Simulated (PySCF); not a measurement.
**C3H6ClNSi: density, localisation and related maps**

```xyz
12

C    -1.6748    0.2722    0.1860
Si   -0.2464   -0.8015   -0.4455
Cl   -0.4860   -1.1980   -2.4187
C     1.3975    0.1874   -0.2854
C     1.6390    0.5669    1.0708
N     1.8074    0.8640    2.1627
H    -2.6249   -0.2505    0.1205
H    -1.5202    0.5516    1.2243
H    -1.7685    1.1899   -0.3911
H    -0.1201   -2.0657    0.2782
H     2.2412   -0.4109   -0.6340
H     1.3570    1.0940   -0.8938
```

Geometry: GFN2-xTB.

Level of theory: CAM-B3LYP/def2-SVPD, SCF density, gas phase (PySCF 2.14.0).

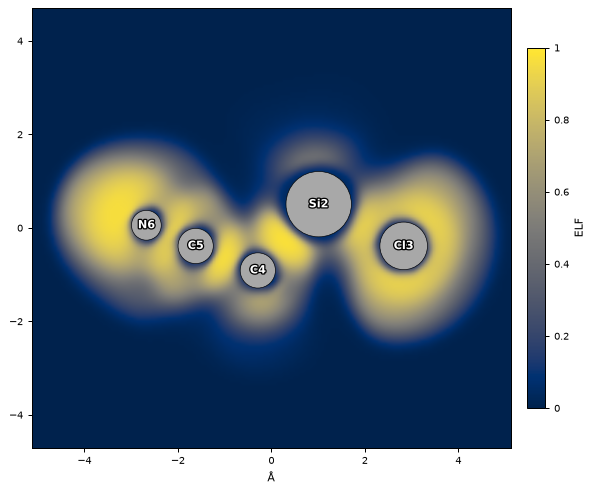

Figure 1. ELF on the plane of atoms Si2, C4 and C5. Grey discs cover the atomic cores.

Q: What does the map show?

A:
- Atoms in the plane: Si, Cl, C and N.
- C–N (1.14 Å): the ELF peaks at about 0.85 between the atoms: a multiple bond.
- C–C (1.43 Å): the ELF peaks at about 0.95 between the atoms (localised, covalent bonding).
- C–Si (1.93 Å): the ELF peaks at about 1 between the atoms; localised, covalent bonding.
- Si–Cl (2.03 Å): the ELF peaks at about 0.90 between the atoms: a polar covalent bond.
- The ELF also peaks beside Cl3 and N6, away from the bonds: lone-pair regions.

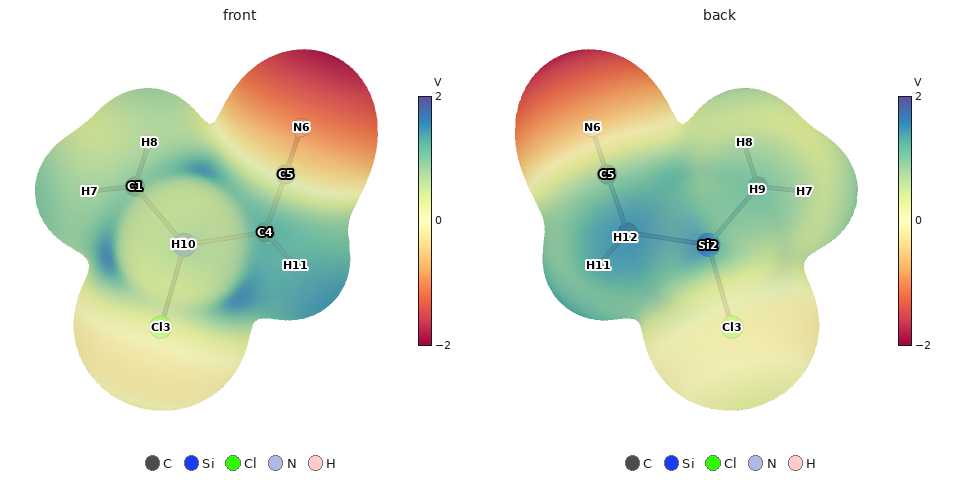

Figure 2. The electrostatic potential painted on the density surface at 0.002 e/bohr³, seen from the front and from behind; the colour scale runs from red (negative) to blue (positive).

Q: Which sites attract a positive test charge, and which a negative one?

A: A positive charge is drawn to the negative regions and a negative charge to the positive ones. The most negative region (about −1.8 V, or −42 kcal/mol for a unit charge) lies over N6, the most positive (about +1.6 V, or +37 kcal/mol for a unit charge) over Si2 and H12. N6 is a likely acceptor of a hydrogen bond.

Q: How polar is the molecule by this calculation?

A: Its dipole moment is 2.66 D.

The TDDFT CAM-B3LYP/def2-SVPD run behind this (12 atoms in its input) took 40 s on one thread of Arm Neoverse V1, with a peak memory of 0.76 GiB. The host was shared with other jobs, which can slow a run.
